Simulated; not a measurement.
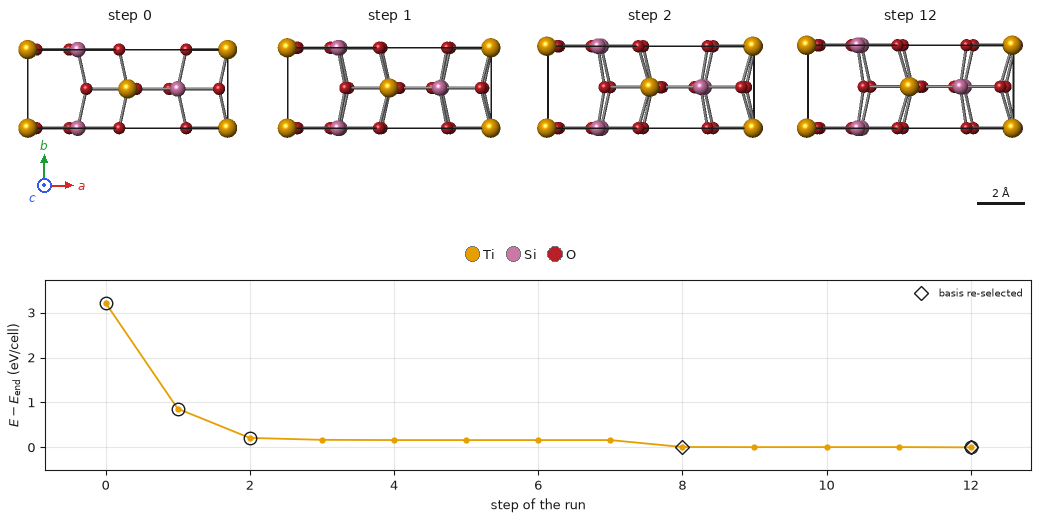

Frames of a relaxation of solid TiSi₃O₈ (built on the anatase host type), marked on the history of the run. A ball-and-stick model of the conventional cell (2 times the calculation's cell), seen along the c axis. Lengths and directions refer to the drawn axes.

These are results of DFT, PBE, plane waves, PAW, not measurements. (plane-wave cutoff 420 eV; k-point mesh 8 × 8 × 4; occupations fermi dirac; smearing width 0.02 eV; no spin polarisation; cell and atoms relaxed; force threshold 0.005 eV/Å)

What happens along the run?

Answer. An O atom moves most relative to the cell: 0.20 Å along [−2 0 −1]. Largest moves by element: O 0.20 Å, Si 0.09 Å, Ti 0.06 Å. Cell: a 9.297 → 9.590 Å (+3.1 %), b 3.403 → 3.591 Å (+5.5 %), c 6.807 → 7.171 Å (+5.4 %), β 111.5° → 111.7°. Volume +14.5 %. Among the contacts that change: O–Ti 1.792 → 1.988 Å, O–Ti 1.742 → 1.933 Å, O–Ti 1.742 → 1.872 Å, O–Si 1.742 → 1.846 Å. Bond angles that change, for instance: O–Si–O 155.4° → 164.8°, Ti–O–Ti 155.4° → 147.2°, O–Ti–O 155.4° → 147.2°. The space group stays Cm (No. 8). After 10 accepted moves (12 points after the start) the energy has fallen by 3.217 eV per cell of the calculation. The largest force component goes from 5.3 to 0.0012 eV/Å. The pressure goes from 47.85 to 0.02 GPa. At 2 points the geometry stayed and the basis and grid were re-selected for the new cell (energy shift of 0.154 eV per cell of the calculation at most each time). Energy changes below include the shifts from bases selected anew. From step 0 to 1: an O atom moves most (0.09 Å), volume +6.7 %, energy −2.356 eV per cell of the calculation. From step 1 to 2: an O atom moves most (0.09 Å), volume +5.0 %, energy −0.650 eV per cell of the calculation. From step 2 to 12: an O atom moves most (0.04 Å), volume +2.2 %, energy −0.210 eV per cell of the calculation.

```tsv
step	E − E(0), meV/atom	largest force component, eV/Å	pressure, GPa	volume, Å³/atom	note
0	0.00	5.3457	47.85	8.351	
1	-196.36	2.0367	19.24	8.907	
2	-250.56	0.5953	3.05	9.356	
3	-254.17	0.1729	-0.08	9.465	
4	-254.58	0.0477	0.00	9.465	
5	-254.59	0.0242	0.02	9.467	
6	-254.60	0.0145	0.00	9.468	
7	-254.60	0.0029	0.00	9.468	
8	-267.45	0.0081	2.16	9.468	same geometry, new basis
9	-267.65	0.0149	0.22	9.550	
10	-267.61	0.0063	0.00	9.559	
11	-267.61	0.0012	0.00	9.559	
12	-268.09	0.0012	0.02	9.559	same geometry, new basis
```

Cost: the PBE relaxation behind this (12 atoms in its input) needed 46 s of wall time on one NVIDIA H100 GPU, with 2 threads of AMD EPYC 7R13 (Zen 3). The machine was shared with other jobs. The program was a development build.
